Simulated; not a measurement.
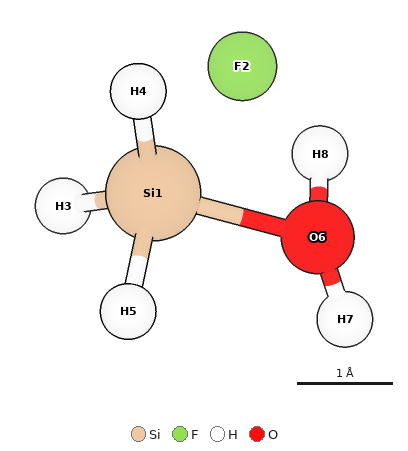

**Figure 1.** The structure as given in the input (ball-and-stick view, seen at a tilt; atoms are numbered from 1 in the order of the input). Bond lengths as drawn: H–O 0.95 to 1.09 Å, H–Si 1.47 to 1.50 Å and O–Si 1.82 Å.

## Run report: SiH₅OF, molecular dynamics (part 1 of 3)

System: SiH₅OF.
Method: RHF/def2-SVP.

It belongs to a series of runs on one base structure; here: dynamics from the highest image of the converged band. Figures and captions count atoms from 1; the log counts them from 0 in places.

What the program printed
```
Engine: dft, x86_64-unknown-linux-gnu
Functional definition: HF
  exchange = exact_x
  correlation = 0
724 factors; integrals over basis functions are off by at most 5.5e-4 eV
mean field evaluation 1: about -12675.5022 eV, gradient 3.3e1 eV
mean field evaluation 2: about -12675.5240 eV, gradient 3.3e1 eV
mean field evaluation 4: about -12677.6292 eV, gradient 2.2e0 eV
mean field evaluation 8: about -12677.6497 eV, gradient 8.7e-5 eV
mean field -12677.64969870 eV, -465.8950332075 hartree, gradient 1.5e-5 eV, S^2 0.000000; 0 other end points of the search recorded, 0 dependent functions left out
the calculation of the forces begins
reference -12677.64969870 eV, -465.8950332075 hartree; 18, 18 occupied and 53, 53 virtual orbitals, 724 factors
md step     0: t =     0.00 fs  T =   100.0 K  F+E_penalty+E_count = -12677.64969870 eV  E_kin = 0.077556 eV  conserved = -12677.57214270 eV  (33 SCF iters)
these checks for a lower state are left out or cut short: starts, cluster_reference, orbital_swaps, neighbouring_geometries, increment
724 factors; integrals over basis functions are off by at most 5.5e-4 eV
mean field evaluation 16: about -12677.6477 eV, gradient 3.1e-3 eV
mean field -12677.64766842 eV, -465.8949585963 hartree, gradient 3.3e-5 eV, S^2 0.000000; 0 other end points of the search recorded, 0 dependent functions left out
the calculation of the forces begins
reference -12677.64766842 eV, -465.8949585963 hartree; 18, 18 occupied and 53, 53 virtual orbitals, 724 factors
md step     1: t =     0.50 fs  T =    97.4 K  F+E_penalty+E_count = -12677.64766842 eV  E_kin = 0.075543 eV  conserved = -12677.57212573 eV  (32 SCF iters)
[... from here on the SCF iterations and repeated set-up lines of each step are left out, up to the last step ...]
md step     2: t =     1.00 fs  T =    90.2 K  F+E_penalty+E_count = -12677.64202391 eV  E_kin = 0.069959 eV  conserved = -12677.57206454 eV  (32 SCF iters)
md step     3: t =     1.50 fs  T =    79.7 K  F+E_penalty+E_count = -12677.63375626 eV  E_kin = 0.061787 eV  conserved = -12677.57196970 eV  (32 SCF iters)
md step     4: t =     2.00 fs  T =    67.7 K  F+E_penalty+E_count = -12677.62437996 eV  E_kin = 0.052520 eV  conserved = -12677.57186039 eV  (32 SCF iters)
md step     5: t =     2.50 fs  T =    56.6 K  F+E_penalty+E_count = -12677.61562956 eV  E_kin = 0.043869 eV  conserved = -12677.57176042 eV  (32 SCF iters)
md step     6: t =     3.00 fs  T =    48.2 K  F+E_penalty+E_count = -12677.60908623 eV  E_kin = 0.037394 eV  conserved = -12677.57169248 eV  (32 SCF iters)
md step     7: t =     3.50 fs  T =    44.0 K  F+E_penalty+E_count = -12677.60582450 eV  E_kin = 0.034153 eV  conserved = -12677.57167190 eV  (32 SCF iters)
md step     8: t =     4.00 fs  T =    44.4 K  F+E_penalty+E_count = -12677.60617358 eV  E_kin = 0.034471 eV  conserved = -12677.57170226 eV  (32 SCF iters)
md step     9: t =     4.50 fs  T =    48.8 K  F+E_penalty+E_count = -12677.60966030 eV  E_kin = 0.037886 eV  conserved = -12677.57177445 eV  (32 SCF iters)
md step    10: t =     5.00 fs  T =    55.8 K  F+E_penalty+E_count = -12677.61514781 eV  E_kin = 0.043278 eV  conserved = -12677.57186962 eV  (31 SCF iters)
md step    11: t =     5.50 fs  T =    63.4 K  F+E_penalty+E_count = -12677.62112625 eV  E_kin = 0.049161 eV  conserved = -12677.57196476 eV  (32 SCF iters)
md step    12: t =     6.00 fs  T =    69.7 K  F+E_penalty+E_count = -12677.62607073 eV  E_kin = 0.054032 eV  conserved = -12677.57203872 eV  (32 SCF iters)
md step    13: t =     6.50 fs  T =    73.1 K  F+E_penalty+E_count = -12677.62877420 eV  E_kin = 0.056697 eV  conserved = -12677.57207686 eV  (32 SCF iters)
md step    14: t =     7.00 fs  T =    72.9 K  F+E_penalty+E_count = -12677.62858303 eV  E_kin = 0.056510 eV  conserved = -12677.57207322 eV  (32 SCF iters)
md step    15: t =     7.50 fs  T =    68.9 K  F+E_penalty+E_count = -12677.62549903 eV  E_kin = 0.053469 eV  conserved = -12677.57203018 eV  (32 SCF iters)
md step    16: t =     8.00 fs  T =    62.1 K  F+E_penalty+E_count = -12677.62014838 eV  E_kin = 0.048191 eV  conserved = -12677.57195697 eV  (32 SCF iters)
md step    17: t =     8.50 fs  T =    53.9 K  F+E_penalty+E_count = -12677.61364279 eV  E_kin = 0.041776 eV  conserved = -12677.57186714 eV  (32 SCF iters)
md step    18: t =     9.00 fs  T =    45.9 K  F+E_penalty+E_count = -12677.60737329 eV  E_kin = 0.035599 eV  conserved = -12677.57177419 eV  (32 SCF iters)
md step    19: t =     9.50 fs  T =    40.1 K  F+E_penalty+E_count = -12677.60278828 eV  E_kin = 0.031097 eV  conserved = -12677.57169148 eV  (32 SCF iters)
md step    20: t =    10.00 fs  T =    38.1 K  F+E_penalty+E_count = -12677.60118917 eV  E_kin = 0.029562 eV  conserved = -12677.57162730 eV  (33 SCF iters)
md step    21: t =    10.50 fs  T =    41.3 K  F+E_penalty+E_count = -12677.60358610 eV  E_kin = 0.031999 eV  conserved = -12677.57158689 eV  (33 SCF iters)
md step    22: t =    11.00 fs  T =    50.3 K  F+E_penalty+E_count = -12677.61061852 eV  E_kin = 0.039048 eV  conserved = -12677.57157090 eV  (33 SCF iters)
md step    23: t =    11.50 fs  T =    65.7 K  F+E_penalty+E_count = -12677.62254571 eV  E_kin = 0.050969 eV  conserved = -12677.57157688 eV  (33 SCF iters)
md step    24: t =    12.00 fs  T =    87.3 K  F+E_penalty+E_count = -12677.63928965 eV  E_kin = 0.067690 eV  conserved = -12677.57159999 eV  (33 SCF iters)
md step    25: t =    12.50 fs  T =   114.6 K  F+E_penalty+E_count = -12677.66051201 eV  E_kin = 0.088873 eV  conserved = -12677.57163866 eV  (33 SCF iters)
md step    26: t =    13.00 fs  T =   147.0 K  F+E_penalty+E_count = -12677.68567764 eV  E_kin = 0.113984 eV  conserved = -12677.57169372 eV  (33 SCF iters)
md step    27: t =    13.50 fs  T =   183.5 K  F+E_penalty+E_count = -12677.71406419 eV  E_kin = 0.142287 eV  conserved = -12677.57177713 eV  (23 SCF iters)
md step    28: t =    14.00 fs  T =   222.7 K  F+E_penalty+E_count = -12677.74462371 eV  E_kin = 0.172705 eV  conserved = -12677.57191853 eV  (23 SCF iters)
md step    29: t =    14.50 fs  T =   262.3 K  F+E_penalty+E_count = -12677.77560417 eV  E_kin = 0.203434 eV  conserved = -12677.57216978 eV  (23 SCF iters)
md step    30: t =    15.00 fs  T =   298.3 K  F+E_penalty+E_count = -12677.80390478 eV  E_kin = 0.231319 eV  conserved = -12677.57258602 eV  (23 SCF iters)
md step    31: t =    15.50 fs  T =   324.0 K  F+E_penalty+E_count = -12677.82446558 eV  E_kin = 0.251305 eV  conserved = -12677.57316082 eV  (23 SCF iters)
md step    32: t =    16.00 fs  T =   331.4 K  F+E_penalty+E_count = -12677.83068438 eV  E_kin = 0.256987 eV  conserved = -12677.57369759 eV  (21 SCF iters)
md step    33: t =    16.50 fs  T =   314.5 K  F+E_penalty+E_count = -12677.81763335 eV  E_kin = 0.243921 eV  conserved = -12677.57371279 eV  (21 SCF iters)
md step    34: t =    17.00 fs  T =   278.9 K  F+E_penalty+E_count = -12677.78899458 eV  E_kin = 0.216307 eV  conserved = -12677.57268804 eV  (23 SCF iters)
md step    35: t =    17.50 fs  T =   248.2 K  F+E_penalty+E_count = -12677.76340530 eV  E_kin = 0.192528 eV  conserved = -12677.57087761 eV  (22 SCF iters)
md step    36: t =    18.00 fs  T =   257.0 K  F+E_penalty+E_count = -12677.76905940 eV  E_kin = 0.199291 eV  conserved = -12677.56976886 eV  (22 SCF iters)
md step    37: t =    18.50 fs  T =   324.1 K  F+E_penalty+E_count = -12677.82206242 eV  E_kin = 0.251369 eV  conserved = -12677.57069336 eV  (22 SCF iters)
md step    38: t =    19.00 fs  T =   432.5 K  F+E_penalty+E_count = -12677.90841512 eV  E_kin = 0.335417 eV  conserved = -12677.57299862 eV  (22 SCF iters)
md step    39: t =    19.50 fs  T =   539.6 K  F+E_penalty+E_count = -12677.99334406 eV  E_kin = 0.418492 eV  conserved = -12677.57485176 eV  (21 SCF iters)
md step    40: t =    20.00 fs  T =   608.8 K  F+E_penalty+E_count = -12678.04742736 eV  E_kin = 0.472130 eV  conserved = -12677.57529760 eV  (22 SCF iters)
md step    41: t =    20.50 fs  T =   628.0 K  F+E_penalty+E_count = -12678.06166975 eV  E_kin = 0.487058 eV  conserved = -12677.57461153 eV  (23 SCF iters)
md step    42: t =    21.00 fs  T =   607.8 K  F+E_penalty+E_count = -12678.04486408 eV  E_kin = 0.471416 eV  conserved = -12677.57344822 eV  (22 SCF iters)
md step    43: t =    21.50 fs  T =   569.8 K  F+E_penalty+E_count = -12678.01420996 eV  E_kin = 0.441933 eV  conserved = -12677.57227714 eV  (22 SCF iters)
md step    44: t =    22.00 fs  T =   537.0 K  F+E_penalty+E_count = -12677.98783896 eV  E_kin = 0.416512 eV  conserved = -12677.57132731 eV  (22 SCF iters)
md step    45: t =    22.50 fs  T =   528.7 K  F+E_penalty+E_count = -12677.98076728 eV  E_kin = 0.410054 eV  conserved = -12677.57071334 eV  (22 SCF iters)
md step    46: t =    23.00 fs  T =   557.2 K  F+E_penalty+E_count = -12678.00272280 eV  E_kin = 0.432176 eV  conserved = -12677.57054718 eV  (22 SCF iters)
md step    47: t =    23.50 fs  T =   625.7 K  F+E_penalty+E_count = -12678.05623879 eV  E_kin = 0.485247 eV  conserved = -12677.57099201 eV  (31 SCF iters)
md step    48: t =    24.00 fs  T =   724.6 K  F+E_penalty+E_count = -12678.13424479 eV  E_kin = 0.562007 eV  conserved = -12677.57223751 eV  (22 SCF iters)
md step    49: t =    24.50 fs  T =   829.6 K  F+E_penalty+E_count = -12678.21773274 eV  E_kin = 0.643426 eV  conserved = -12677.57430712 eV  (21 SCF iters)
md step    50: t =    25.00 fs  T =   902.7 K  F+E_penalty+E_count = -12678.27669329 eV  E_kin = 0.700109 eV  conserved = -12677.57658465 eV  (22 SCF iters)
md step    51: t =    25.50 fs  T =   907.6 K  F+E_penalty+E_count = -12678.28122670 eV  E_kin = 0.703913 eV  conserved = -12677.57731324 eV  (22 SCF iters)
md step    52: t =    26.00 fs  T =   842.8 K  F+E_penalty+E_count = -12678.22813820 eV  E_kin = 0.653640 eV  conserved = -12677.57449837 eV  (22 SCF iters)
md step    53: t =    26.50 fs  T =   769.0 K  F+E_penalty+E_count = -12678.16593877 eV  E_kin = 0.596421 eV  conserved = -12677.56951732 eV  (21 SCF iters)
md step    54: t =    27.00 fs  T =   774.7 K  F+E_penalty+E_count = -12678.16894896 eV  E_kin = 0.600820 eV  conserved = -12677.56812849 eV  (22 SCF iters)
md step    55: t =    27.50 fs  T =   882.5 K  F+E_penalty+E_count = -12678.25683787 eV  E_kin = 0.684444 eV  conserved = -12677.57239389 eV  (22 SCF iters)
md step    56: t =    28.00 fs  T =  1019.3 K  F+E_penalty+E_count = -12678.36754381 eV  E_kin = 0.790502 eV  conserved = -12677.57704230 eV  (21 SCF iters)
md step    57: t =    28.50 fs  T =  1096.8 K  F+E_penalty+E_count = -12678.42860739 eV  E_kin = 0.850618 eV  conserved = -12677.57798900 eV  (21 SCF iters)
md step    58: t =    29.00 fs  T =  1086.6 K  F+E_penalty+E_count = -12678.41880281 eV  E_kin = 0.842757 eV  conserved = -12677.57604573 eV  (31 SCF iters)
md step    59: t =    29.50 fs  T =  1017.4 K  F+E_penalty+E_count = -12678.36244837 eV  E_kin = 0.789049 eV  conserved = -12677.57339928 eV  (31 SCF iters)
md step    60: t =    30.00 fs  T =   937.4 K  F+E_penalty+E_count = -12678.29830796 eV  E_kin = 0.727006 eV  conserved = -12677.57130242 eV  (31 SCF iters)
md step    61: t =    30.50 fs  T =   888.1 K  F+E_penalty+E_count = -12678.25890263 eV  E_kin = 0.688772 eV  conserved = -12677.57013057 eV  (32 SCF iters)
md step    62: t =    31.00 fs  T =   893.5 K  F+E_penalty+E_count = -12678.26290907 eV  E_kin = 0.692964 eV  conserved = -12677.56994494 eV  (32 SCF iters)
md step    63: t =    31.50 fs  T =   957.3 K  F+E_penalty+E_count = -12678.31324718 eV  E_kin = 0.742445 eV  conserved = -12677.57080187 eV  (32 SCF iters)
md step    64: t =    32.00 fs  T =  1061.7 K  F+E_penalty+E_count = -12678.39616508 eV  E_kin = 0.823402 eV  conserved = -12677.57276356 eV  (32 SCF iters)
md step    65: t =    32.50 fs  T =  1167.7 K  F+E_penalty+E_count = -12678.48121945 eV  E_kin = 0.905635 eV  conserved = -12677.57558471 eV  (30 SCF iters)
md step    66: t =    33.00 fs  T =  1223.7 K  F+E_penalty+E_count = -12678.52706565 eV  E_kin = 0.949022 eV  conserved = -12677.57804345 eV  (30 SCF iters)
md step    67: t =    33.50 fs  T =  1192.2 K  F+E_penalty+E_count = -12678.50225503 eV  E_kin = 0.924639 eV  conserved = -12677.57761606 eV  (30 SCF iters)
md step    68: t =    34.00 fs  T =  1094.8 K  F+E_penalty+E_count = -12678.42188496 eV  E_kin = 0.849088 eV  conserved = -12677.57279676 eV  (31 SCF iters)
md step    69: t =    34.50 fs  T =  1024.6 K  F+E_penalty+E_count = -12678.36240751 eV  E_kin = 0.794648 eV  conserved = -12677.56775970 eV  (32 SCF iters)
md step    70: t =    35.00 fs  T =  1067.4 K  F+E_penalty+E_count = -12678.39696622 eV  E_kin = 0.827834 eV  conserved = -12677.56913186 eV  (32 SCF iters)
md step    71: t =    35.50 fs  T =  1200.2 K  F+E_penalty+E_count = -12678.50587452 eV  E_kin = 0.930848 eV  conserved = -12677.57502683 eV  (32 SCF iters)
md step    72: t =    36.00 fs  T =  1319.2 K  F+E_penalty+E_count = -12678.60155634 eV  E_kin = 1.023138 eV  conserved = -12677.57841796 eV  (31 SCF iters)
md step    73: t =    36.50 fs  T =  1352.5 K  F+E_penalty+E_count = -12678.62641236 eV  E_kin = 1.048929 eV  conserved = -12677.57748363 eV  (31 SCF iters)
md step    74: t =    37.00 fs  T =  1304.7 K  F+E_penalty+E_count = -12678.58650691 eV  E_kin = 1.011892 eV  conserved = -12677.57461478 eV  (31 SCF iters)
md step    75: t =    37.50 fs  T =  1224.3 K  F+E_penalty+E_count = -12678.52147748 eV  E_kin = 0.949535 eV  conserved = -12677.57194281 eV  (31 SCF iters)
md step    76: t =    38.00 fs  T =  1162.3 K  F+E_penalty+E_count = -12678.47169605 eV  E_kin = 0.901420 eV  conserved = -12677.57027654 eV  (32 SCF iters)
md step    77: t =    38.50 fs  T =  1152.4 K  F+E_penalty+E_count = -12678.46345393 eV  E_kin = 0.893718 eV  conserved = -12677.56973630 eV  (32 SCF iters)
md step    78: t =    39.00 fs  T =  1205.7 K  F+E_penalty+E_count = -12678.50542958 eV  E_kin = 0.935118 eV  conserved = -12677.57031182 eV  (32 SCF iters)
md step    79: t =    39.50 fs  T =  1310.4 K  F+E_penalty+E_count = -12678.58831621 eV  E_kin = 1.016283 eV  conserved = -12677.57203335 eV  (31 SCF iters)
md step    80: t =    40.00 fs  T =  1431.4 K  F+E_penalty+E_count = -12678.68494238 eV  E_kin = 1.110165 eV  conserved = -12677.57477761 eV  (31 SCF iters)
md step    81: t =    40.50 fs  T =  1516.7 K  F+E_penalty+E_count = -12678.75393534 eV  E_kin = 1.176260 eV  conserved = -12677.57767533 eV  (30 SCF iters)
md step    82: t =    41.00 fs  T =  1517.7 K  F+E_penalty+E_count = -12678.75552818 eV  E_kin = 1.177057 eV  conserved = -12677.57847139 eV  (31 SCF iters)
md step    83: t =    41.50 fs  T =  1432.8 K  F+E_penalty+E_count = -12678.68600897 eV  E_kin = 1.111223 eV  conserved = -12677.57478559 eV  (31 SCF iters)
md step    84: t =    42.00 fs  T =  1338.7 K  F+E_penalty+E_count = -12678.60706769 eV  E_kin = 1.038214 eV  conserved = -12677.56885377 eV  (31 SCF iters)
md step    85: t =    42.50 fs  T =  1338.7 K  F+E_penalty+E_count = -12678.60623320 eV  E_kin = 1.038264 eV  conserved = -12677.56796930 eV  (30 SCF iters)
md step    86: t =    43.00 fs  T =  1447.6 K  F+E_penalty+E_count = -12678.69607816 eV  E_kin = 1.122678 eV  conserved = -12677.57340011 eV  (32 SCF iters)
md step    87: t =    43.50 fs  T =  1572.4 K  F+E_penalty+E_count = -12678.79757022 eV  E_kin = 1.219482 eV  conserved = -12677.57808775 eV  (32 SCF iters)
md step    88: t =    44.00 fs  T =  1621.5 K  F+E_penalty+E_count = -12678.83578710 eV  E_kin = 1.257594 eV  conserved = -12677.57819303 eV  (32 SCF iters)
md step    89: t =    44.50 fs  T =  1579.6 K  F+E_penalty+E_count = -12678.80059785 eV  E_kin = 1.225077 eV  conserved = -12677.57552057 eV  (31 SCF iters)
md step    90: t =    45.00 fs  T =  1488.8 K  F+E_penalty+E_count = -12678.72727934 eV  E_kin = 1.154671 eV  conserved = -12677.57260805 eV  (31 SCF iters)
md step    91: t =    45.50 fs  T =  1403.5 K  F+E_penalty+E_count = -12678.65911891 eV  E_kin = 1.088498 eV  conserved = -12677.57062049 eV  (33 SCF iters)
md step    92: t =    46.00 fs  T =  1363.5 K  F+E_penalty+E_count = -12678.62724580 eV  E_kin = 1.057456 eV  conserved = -12677.56978951 eV  (32 SCF iters)
md step    93: t =    46.50 fs  T =  1386.0 K  F+E_penalty+E_count = -12678.64503179 eV  E_kin = 1.074943 eV  conserved = -12677.57008835 eV  (32 SCF iters)
md step    94: t =    47.00 fs  T =  1464.9 K  F+E_penalty+E_count = -12678.70764872 eV  E_kin = 1.136133 eV  conserved = -12677.57151577 eV  (32 SCF iters)
md step    95: t =    47.50 fs  T =  1570.9 K  F+E_penalty+E_count = -12678.79234436 eV  E_kin = 1.218332 eV  conserved = -12677.57401223 eV  (31 SCF iters)
md step    96: t =    48.00 fs  T =  1655.3 K  F+E_penalty+E_count = -12678.86076835 eV  E_kin = 1.283785 eV  conserved = -12677.57698317 eV  (32 SCF iters)
```

Cost: the run behind this (8 atoms in its input) took 83 s on one thread of Intel Xeon 6975P-C (Granite Rapids), with a peak memory of 0.13 GiB. Command: `dft run input.yaml --threads 1 --pin off --max-ram 2048MiB --backend cpu --events-out ev --progress --plain --runs-dir out`. The host was shared with other jobs. The program was a development build.
